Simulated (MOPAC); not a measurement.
## CCl$_{2}$F$_{3}$Ga (charge −1): geometry relaxation

The run: geometry relaxation of CCl$_{2}$F$_{3}$Ga (GaCl2(CF3)), charge −1, multiplicity 2. Method and program: PM6-D3H4, unrestricted, dispersion D3H4, COSMO solvent chloroform (MOPAC 23.2.5).

The geometry is that of the parent species in another charge or spin state. The geometry comes from this level: GFN2-xTB.

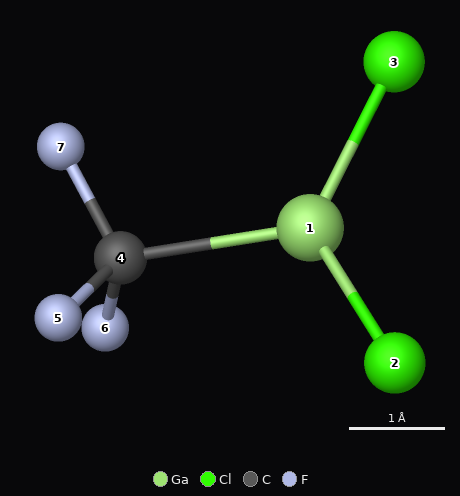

Fig. 1: The structure as given in the input (ball-and-stick view, seen at a tilt; atoms are numbered from 1 in the order of the input). Sticks mark near contacts. Bond lengths as drawn: Cl–Ga 2.08 Å, C–F 1.34 to 1.35 Å and C–Ga 2.09 Å.

### The input (mopac_ase.py)
```python
from ase.calculators.mopac import MOPAC
from ase.vibrations import Vibrations
from ase.optimize import BFGS
from ase.io import read

mol = read("mol.xyz")
calc = MOPAC(label="job", method="PM6-D3H4", task="1SCF GRADIENTS EPS=4.71 THREADS=1 AUX(PRECISION=6) UHF DOUBLET", charge=-1)
mol.calc = calc
opt = BFGS(mol, trajectory="opt.traj")
done = opt.run(fmax=0.05, steps=80)
print("converged:", done)
epot = mol.get_potential_energy()
print("E =", round(epot, 6), "eV")
print("forces (eV/A):")
for sym, f in zip(mol.get_chemical_symbols(), mol.get_forces()):
    print(f"{sym:2s} {f[0]:10.5f} {f[1]:10.5f} {f[2]:10.5f}")
print("dipole (e A):", mol.get_dipole_moment().round(4))
print("final positions (A):")
for atom in mol:
    print(f"{atom.symbol:2s} {atom.x:11.6f} {atom.y:11.6f} {atom.z:11.6f}")
vib = Vibrations(mol, name="vib", delta=0.01)
vib.run()
vib.summary()
```

### File mol.xyz
```
7

Ga     0.570650     0.983310    -0.017510
Cl     2.650410     0.866780     0.059010
Cl    -0.571610     2.726080    -0.015230
C     -0.473920    -0.821750    -0.019340
F      0.188420    -1.758600     0.683190
F     -0.684170    -1.322900    -1.249610
F     -1.679780    -0.672930     0.559490
```

Run on 1 thread of Arm Neoverse N1, 98 GiB of memory available, shared host.

Launch command:
```bash
export ASE_MOPAC_COMMAND="mopac PREFIX.mop > /dev/null 2>&1"
python mopac_ase.py
```

### Output
```
Step          Energy          fmax
BFGS:    0       -14.428021        2.931858
BFGS:    1       -14.719089        1.492904
BFGS:    2       -14.843120        0.695143
BFGS:    3       -14.863593        0.719692
BFGS:    4       -14.900098        0.429903
BFGS:    5       -14.904605        0.336889
BFGS:    6       -14.913997        0.415801
BFGS:    7       -14.923443        0.654385
BFGS:    8       -14.943747        1.038718
BFGS:    9       -14.970643        1.206694
BFGS:   10       -15.026130        1.014285
BFGS:   11       -15.075350        0.623054
BFGS:   12       -15.102861        0.446268
BFGS:   13       -15.113715        0.340491
BFGS:   14       -15.119596        0.387417
BFGS:   15       -15.128554        0.425953
BFGS:   16       -15.144855        0.498051
BFGS:   17       -15.168672        0.535420
BFGS:   18       -15.187099        0.404439
BFGS:   19       -15.193832        0.120415
BFGS:   20       -15.194728        0.097513
BFGS:   21       -15.195445        0.073961
BFGS:   22       -15.196043        0.056615
BFGS:   23       -15.196184        0.046022
converged: True
E = -15.196184 eV
forces (eV/A):
Ga    0.00691    0.02045   -0.00588
Cl    0.00377   -0.04312   -0.00345
Cl   -0.03546   -0.02858   -0.00661
C     0.00204    0.00327   -0.01263
F    -0.01477    0.03039    0.01710
F     0.01020    0.01852   -0.00743
F     0.02732   -0.00093    0.01890
dipole (e A): [-0.1489 -0.2646 -0.1609]
final positions (A):
Ga    0.542560    0.914253   -0.540812
Cl    2.575596    0.876529    0.309989
Cl   -0.536215    2.672266    0.237474
C    -0.432301   -0.751816   -0.088972
F     0.232274   -1.632793    0.680750
F    -0.782551   -1.490000   -1.158547
F    -1.599362   -0.588448    0.560118
---------------------
  #    meV     cm^-1
---------------------
  0    2.0i     16.4i
  1    1.7i     13.7i
  2    0.5i      4.2i
  3    0.4       3.5
  4    0.7       5.6
  5    1.2       9.8
  6    1.4      11.7
  7    6.5      52.6
  8    9.5      76.3
  9   13.0     104.8
 10   23.7     191.2
 11   24.9     201.2
 12   36.7     296.1
 13   47.9     386.3
 14   49.6     399.8
 15   58.6     472.4
 16   59.4     479.5
 17   88.7     715.0
 18  149.6    1206.9
 19  150.5    1213.8
 20  152.7    1231.7
---------------------
Zero-point energy: 0.438 eV
```

### Trajectory as extended XYZ (Å, eV, eV/Å), 24 frames, from step=0 to step=23
```
7
Properties=species:S:1:pos:R:3:forces:R:3 step=0 energy=-14.42802
Ga    0.5706    0.9833   -0.0175   -1.4385  -2.5343  -0.3227
Cl    2.6504    0.8668    0.0590    2.5505  -0.1213   0.1489
Cl   -0.5716    2.7261   -0.0152   -1.3900   2.1563   0.0580
C    -0.4739   -0.8217   -0.0193    0.9686   1.7046   0.0505
F     0.1884   -1.7586    0.6832   -0.6854  -0.1948  -0.3115
F    -0.6842   -1.3229   -1.2496   -0.2138  -0.2940   0.6384
F    -1.6798   -0.6729    0.5595    0.2085  -0.7165  -0.2615
7
Properties=species:S:1:pos:R:3:forces:R:3 step=1 energy=-14.71909
Ga    0.5501    0.9471   -0.0221   -0.5458  -0.9706  -0.3130
Cl    2.6868    0.8650    0.0611    1.4865  -0.0701   0.1188
Cl   -0.5915    2.7569   -0.0144   -0.8081   1.2511   0.0639
C    -0.4601   -0.7974   -0.0186    0.1937   0.3397   0.0469
F     0.1786   -1.7614    0.6787   -0.5728   0.0231  -0.3234
F    -0.6872   -1.3271   -1.2405   -0.0817  -0.0633   0.6706
F    -1.6768   -0.6832    0.5558    0.3283  -0.5099  -0.2637
7
Properties=species:S:1:pos:R:3:forces:R:3 step=2 energy=-14.84312
Ga    0.5325    0.9159   -0.0313    0.3187   0.5327  -0.3128
Cl    2.7324    0.8629    0.0647    0.4937  -0.0474   0.0909
Cl   -0.6162    2.7952   -0.0125   -0.2898   0.4002   0.0700
C    -0.4530   -0.7850   -0.0172   -0.1766  -0.2985   0.0933
F     0.1616   -1.7611    0.6693   -0.0942  -0.2533   0.0474
F    -0.6899   -1.3294   -1.2208   -0.0690  -0.1226  -0.0312
F    -1.6674   -0.6985    0.5480   -0.1828  -0.2112   0.0424
7
Properties=species:S:1:pos:R:3:forces:R:3 step=3 energy=-14.86359
Ga    0.5347    0.9192   -0.0376    0.3295   0.5542  -0.3198
Cl    2.7470    0.8618    0.0666    0.2974  -0.0370   0.0892
Cl   -0.6245    2.8073   -0.0112   -0.1821   0.2349   0.0755
C    -0.4544   -0.7872   -0.0156   -0.1259  -0.2063   0.0838
F     0.1578   -1.7652    0.6688   -0.0500  -0.2598   0.0778
F    -0.6914   -1.3318   -1.2187   -0.0597  -0.1118  -0.0730
F    -1.6691   -0.7041    0.5477   -0.2093  -0.1742   0.0665
7
Properties=species:S:1:pos:R:3:forces:R:3 step=4 energy=-14.90010
Ga    0.5480    0.9409   -0.0617    0.1528   0.2622  -0.3045
Cl    2.7875    0.8584    0.0738   -0.1421   0.0021   0.0812
Cl   -0.6479    2.8404   -0.0056    0.0746  -0.1303   0.0853
C    -0.4592   -0.7948   -0.0094    0.0280   0.0596   0.0486
F     0.1476   -1.7825    0.6701   -0.0732  -0.0825   0.0157
F    -0.6966   -1.3405   -1.2161   -0.0030  -0.0028   0.0553
F    -1.6794   -0.7219    0.5490   -0.0371  -0.1085   0.0183
7
Properties=species:S:1:pos:R:3:forces:R:3 step=5 energy=-14.90461
Ga    0.5528    0.9489   -0.0705    0.0645   0.1063  -0.3131
Cl    2.7917    0.8579    0.0763   -0.1660   0.0097   0.0880
Cl   -0.6504    2.8436   -0.0034    0.0921  -0.1443   0.0921
C    -0.4597   -0.7953   -0.0076    0.0641   0.1189   0.0484
F     0.1449   -1.7867    0.6706   -0.0768  -0.0297  -0.0022
F    -0.6975   -1.3420   -1.2149    0.0115   0.0255   0.0823
F    -1.6817   -0.7264    0.5495    0.0106  -0.0864   0.0045
7
Properties=species:S:1:pos:R:3:forces:R:3 step=6 energy=-14.91400
Ga    0.5624    0.9648   -0.0938   -0.1020  -0.2029  -0.3483
Cl    2.7935    0.8573    0.0828   -0.1553   0.0231   0.1109
Cl   -0.6518    2.8445    0.0030    0.0902  -0.1178   0.1146
C    -0.4588   -0.7931   -0.0033    0.0904   0.1601   0.0478
F     0.1384   -1.7940    0.6714   -0.0469   0.0660  -0.0154
F    -0.6986   -1.3435   -1.2107    0.0444   0.0850   0.0964
F    -1.6851   -0.7360    0.5506    0.0791  -0.0135  -0.0061
7
Properties=species:S:1:pos:R:3:forces:R:3 step=7 energy=-14.92344
Ga    0.5708    0.9783   -0.1259   -0.2452  -0.4617  -0.3936
Cl    2.7893    0.8575    0.0921   -0.1156   0.0320   0.1424
Cl   -0.6497    2.8406    0.0122    0.0743  -0.0706   0.1456
C    -0.4561   -0.7875    0.0023    0.0698   0.1247   0.0406
F     0.1310   -1.8000    0.6721    0.0276   0.1447   0.0011
F    -0.6984   -1.3429   -1.2045    0.0781   0.1401   0.0577
F    -1.6868   -0.7459    0.5517    0.1110   0.0907   0.0061
7
Properties=species:S:1:pos:R:3:forces:R:3 step=8 energy=-14.94375
Ga    0.5830    0.9964   -0.1998   -0.4546  -0.8416  -0.4050
Cl    2.7721    0.8588    0.1140   -0.0438   0.0453   0.1898
Cl   -0.6404    2.8258    0.0344    0.0412   0.0109   0.1942
C    -0.4490   -0.7734    0.0141   -0.0027  -0.0148  -0.0146
F     0.1178   -1.8078    0.6740    0.2077   0.2736   0.0600
F    -0.6958   -1.3375   -1.1912    0.1272   0.2135  -0.0777
F    -1.6876   -0.7623    0.5545    0.1251   0.3132   0.0532
7
Properties=species:S:1:pos:R:3:forces:R:3 step=9 energy=-14.97064
Ga    0.5863    0.9988   -0.2707   -0.5562  -1.0153  -0.3405
Cl    2.7430    0.8616    0.1361    0.0661   0.0446   0.2159
Cl   -0.6241    2.8020    0.0573   -0.0168   0.1093   0.2169
C    -0.4415   -0.7591    0.0234   -0.0847  -0.1646  -0.0766
F     0.1111   -1.8074    0.6768    0.3583   0.3391   0.1166
F    -0.6902   -1.3271   -1.1810    0.1321   0.2078  -0.2285
F    -1.6847   -0.7688    0.5580    0.1013   0.4790   0.0961
7
Properties=species:S:1:pos:R:3:forces:R:3 step=10 energy=-15.02613
Ga    0.5743    0.9724   -0.3797   -0.4886  -0.8669  -0.1961
Cl    2.6769    0.8688    0.1726    0.2976   0.0208   0.2275
Cl   -0.5864    2.7489    0.0960   -0.1483   0.2909   0.2203
C    -0.4292   -0.7365    0.0335   -0.2428  -0.4267  -0.1232
F     0.1134   -1.7914    0.6834    0.5180   0.3254   0.1813
F    -0.6758   -1.3021   -1.1711    0.0514   0.0448  -0.4477
F    -1.6732   -0.7601    0.5653    0.0127   0.6118   0.1378
7
Properties=species:S:1:pos:R:3:forces:R:3 step=11 energy=-15.07535
Ga    0.5507    0.9296   -0.4071   -0.1329  -0.2207  -0.2563
Cl    2.6435    0.8733    0.1856    0.3247   0.0023   0.2124
Cl   -0.5667    2.7233    0.1104   -0.1668   0.2879   0.1993
C    -0.4274   -0.7336    0.0311   -0.3051  -0.5409  -0.0495
F     0.1300   -1.7698    0.6883    0.4306   0.1675   0.1590
F    -0.6670   -1.2878   -1.1778   -0.0639  -0.1524  -0.3861
F    -1.6631   -0.7352    0.5696   -0.0867   0.4564   0.1212
7
Properties=species:S:1:pos:R:3:forces:R:3 step=12 energy=-15.10286
Ga    0.5381    0.9067   -0.4263    0.1126   0.2266  -0.0903
Cl    2.6445    0.8747    0.1960    0.0518   0.0016   0.1144
Cl   -0.5666    2.7254    0.1207   -0.0223   0.0411   0.1084
C    -0.4325   -0.7427    0.0300   -0.2014  -0.3622  -0.1655
F     0.1431   -1.7594    0.6928    0.2787   0.0687   0.1100
F    -0.6654   -1.2859   -1.1865   -0.1317  -0.2491  -0.1594
F    -1.6611   -0.7188    0.5733   -0.0878   0.2733   0.0824
7
Properties=species:S:1:pos:R:3:forces:R:3 step=13 energy=-15.11371
Ga    0.5359    0.9037   -0.4237    0.1003   0.1956  -0.0476
Cl    2.6499    0.8748    0.1981   -0.0332   0.0027   0.0931
Cl   -0.5693    2.7303    0.1226    0.0188  -0.0283   0.0918
C    -0.4390   -0.7544    0.0252   -0.0177  -0.0508  -0.1859
F     0.1534   -1.7551    0.6960    0.0957   0.0667   0.0202
F    -0.6682   -1.2915   -1.1937   -0.1690  -0.2953   0.0138
F    -1.6628   -0.7077    0.5755    0.0051   0.1095   0.0145
7
Properties=species:S:1:pos:R:3:forces:R:3 step=14 energy=-15.11960
Ga    0.5366    0.9048   -0.4385    0.0518   0.0994   0.0502
Cl    2.6474    0.8754    0.2061   -0.0736   0.0029   0.0666
Cl   -0.5677    2.7285    0.1306    0.0355  -0.0564   0.0692
C    -0.4415   -0.7592    0.0209    0.0776   0.1230  -0.1764
F     0.1600   -1.7511    0.6989   -0.0168   0.1213  -0.0544
F    -0.6717   -1.2981   -1.1960   -0.1907  -0.3249   0.0904
F    -1.6630   -0.7003    0.5780    0.1162   0.0346  -0.0456
7
Properties=species:S:1:pos:R:3:forces:R:3 step=15 energy=-15.12855
Ga    0.5377    0.9075   -0.4476   -0.0155  -0.0361   0.0679
Cl    2.6422    0.8763    0.2154   -0.0617   0.0004   0.0627
Cl   -0.5647    2.7248    0.1400    0.0224  -0.0390   0.0679
C    -0.4441   -0.7648    0.0099    0.1750   0.2897  -0.1210
F     0.1703   -1.7416    0.7014   -0.1462   0.1708  -0.1450
F    -0.6812   -1.3150   -1.1989   -0.1991  -0.3285   0.1842
F    -1.6603   -0.6872    0.5798    0.2250  -0.0574  -0.1167
7
Properties=species:S:1:pos:R:3:forces:R:3 step=16 energy=-15.14485
Ga    0.5401    0.9124   -0.4802   -0.0956  -0.2065   0.1412
Cl    2.6260    0.8786    0.2416   -0.0605  -0.0075   0.0324
Cl   -0.5555    2.7128    0.1665    0.0071  -0.0293   0.0440
C    -0.4451   -0.7687   -0.0144    0.2490   0.4259  -0.0679
F     0.1883   -1.7174    0.7040   -0.2782   0.2324  -0.2647
F    -0.7047   -1.3567   -1.1995   -0.1732  -0.2685   0.3304
F    -1.6492   -0.6612    0.5820    0.3514  -0.1466  -0.2154
7
Properties=species:S:1:pos:R:3:forces:R:3 step=17 energy=-15.16867
Ga    0.5427    0.9176   -0.5133   -0.1407  -0.3068   0.1337
Cl    2.6033    0.8814    0.2748   -0.0303  -0.0228   0.0095
Cl   -0.5432    2.6963    0.2005   -0.0246  -0.0074   0.0249
C    -0.4429   -0.7681   -0.0505    0.2099   0.3607  -0.0154
F     0.2090   -1.6805    0.7025   -0.3203   0.2403  -0.3554
F    -0.7405   -1.4193   -1.1945   -0.0772  -0.0827   0.5002
F    -1.6285   -0.6274    0.5805    0.3833  -0.1812  -0.2976
7
Properties=species:S:1:pos:R:3:forces:R:3 step=18 energy=-15.18710
Ga    0.5435    0.9187   -0.5354   -0.0983  -0.2290   0.0831
Cl    2.5846    0.8830    0.2984   -0.0044  -0.0379  -0.0037
Cl   -0.5338    2.6824    0.2249   -0.0472  -0.0011   0.0091
C    -0.4376   -0.7614   -0.0768    0.1045   0.1859  -0.0238
F     0.2182   -1.6514    0.6955   -0.1233   0.1085  -0.2474
F    -0.7668   -1.4642   -1.1811    0.0027   0.0445   0.4020
F    -1.6081   -0.6071    0.5745    0.1660  -0.0708  -0.2192
7
Properties=species:S:1:pos:R:3:forces:R:3 step=19 energy=-15.19383
Ga    0.5420    0.9151   -0.5363   -0.0118  -0.0485  -0.0184
Cl    2.5774    0.8827    0.3043    0.0289  -0.0457   0.0091
Cl   -0.5311    2.6769    0.2314   -0.0606   0.0063   0.0133
C    -0.4333   -0.7547   -0.0869    0.0322   0.0741   0.0425
F     0.2188   -1.6398    0.6878    0.1046  -0.0365  -0.0471
F    -0.7755   -1.4784   -1.1681   -0.0083  -0.0121   0.0573
F    -1.5983   -0.6018    0.5678   -0.0851   0.0625  -0.0566
7
Properties=species:S:1:pos:R:3:forces:R:3 step=20 energy=-15.19473
Ga    0.5414    0.9135   -0.5407    0.0222   0.0226   0.0021
Cl    2.5759    0.8822    0.3079    0.0011  -0.0468  -0.0066
Cl   -0.5311    2.6756    0.2351   -0.0440  -0.0245  -0.0048
C    -0.4323   -0.7530   -0.0895   -0.0160  -0.0144   0.0553
F     0.2220   -1.6366    0.6863    0.0852  -0.0094  -0.0465
F    -0.7787   -1.4837   -1.1653    0.0055   0.0123   0.0526
F    -1.5971   -0.5980    0.5662   -0.0540   0.0603  -0.0520
7
Properties=species:S:1:pos:R:3:forces:R:3 step=21 energy=-15.19544
Ga    0.5414    0.9128   -0.5387    0.0330   0.0640  -0.0132
Cl    2.5769    0.8804    0.3084   -0.0060  -0.0457  -0.0059
Cl   -0.5334    2.6757    0.2358   -0.0326  -0.0401  -0.0078
C    -0.4321   -0.7522   -0.0900   -0.0332  -0.0455   0.0479
F     0.2260   -1.6352    0.6835    0.0496   0.0079  -0.0159
F    -0.7809   -1.4873   -1.1621    0.0104   0.0195   0.0153
F    -1.5979   -0.5942    0.5632   -0.0211   0.0398  -0.0203
7
Properties=species:S:1:pos:R:3:forces:R:3 step=22 energy=-15.19604
Ga    0.5421    0.9134   -0.5411    0.0225   0.0515   0.0064
Cl    2.5764    0.8782    0.3098   -0.0118  -0.0439  -0.0104
Cl   -0.5352    2.6740    0.2373   -0.0269  -0.0449  -0.0139
C    -0.4322   -0.7518   -0.0889   -0.0124  -0.0208  -0.0027
F     0.2299   -1.6340    0.6814    0.0128   0.0219   0.0157
F    -0.7820   -1.4891   -1.1593    0.0104   0.0181  -0.0100
F    -1.5991   -0.5908    0.5609    0.0054   0.0179   0.0150
7
Properties=species:S:1:pos:R:3:forces:R:3 step=23 energy=-15.19618
Ga    0.5426    0.9143   -0.5408    0.0069   0.0205  -0.0059
Cl    2.5756    0.8765    0.3100    0.0038  -0.0431  -0.0035
Cl   -0.5362    2.6723    0.2375   -0.0355  -0.0286  -0.0066
C    -0.4323   -0.7518   -0.0890    0.0020   0.0033  -0.0126
F     0.2323   -1.6328    0.6807   -0.0148   0.0304   0.0171
F    -0.7826   -1.4900   -1.1585    0.0102   0.0185  -0.0074
F    -1.5994   -0.5884    0.5601    0.0273  -0.0009   0.0189
```

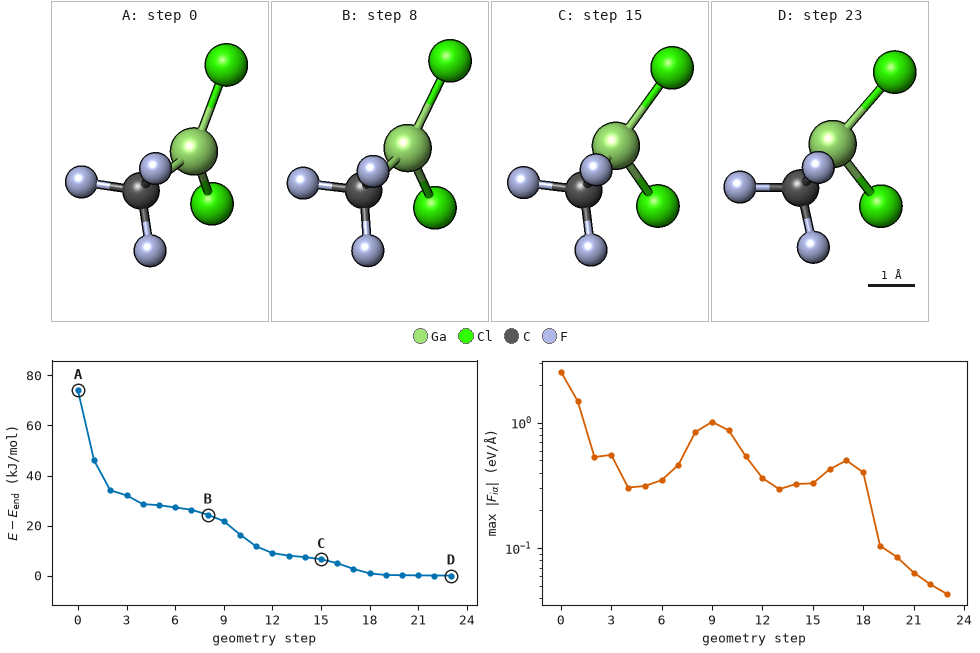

Fig. 2: Frames of the relaxation (ball-and-stick view, seen at a tilt) above the curves, on which the letters mark them (steps are counted from 0).

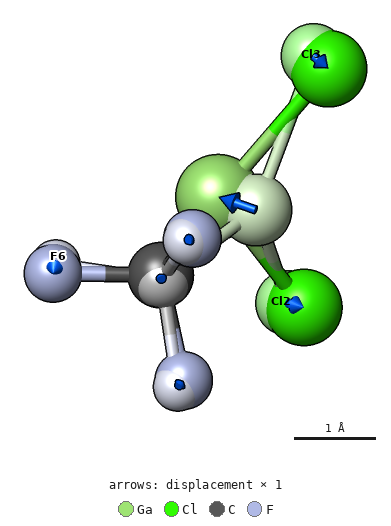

Fig. 3: Start (faint) and end (solid) with the displacements as blue arrows, at true length (ball-and-stick view, seen at a tilt). The two geometries are laid on each other by the best rigid fit. After 23 geometry steps the energy has fallen by 74.1 kJ/mol. The largest force component goes from 2.6 to 0.043 eV/Å. Ga1 moves most after the best rigid fit: 0.53 Å. By element the largest moves are Ga 0.53 Å, Cl 0.26 Å, F 0.21 Å, C 0.11 Å. Among the contacts that change: Ga1–Cl2 2.084 → 2.204 Å, Ga1–C4 2.086 → 1.982 Å. Among the angles that change: Cl2–Ga1–Cl3 126.4° → 109.2°, Cl2–Ga1–C4 116.8° → 110.6°, Cl3–Ga1–C4 116.7° → 110.4°. (Atoms are counted from 1 in the order of the input.)

### Key numbers

```json
{"quantity": "outcome", "value": "converged"}
{"quantity": "heat of formation", "value": "−350.43 kcal/mol"}
{"quantity": "basis functions", "value": "38"}
{"quantity": "wall time", "value": "8.7 s"}
{"quantity": "peak memory", "value": "0.12 GiB"}
```

### Notes

MOPAC's energies along a path are heats of formation.
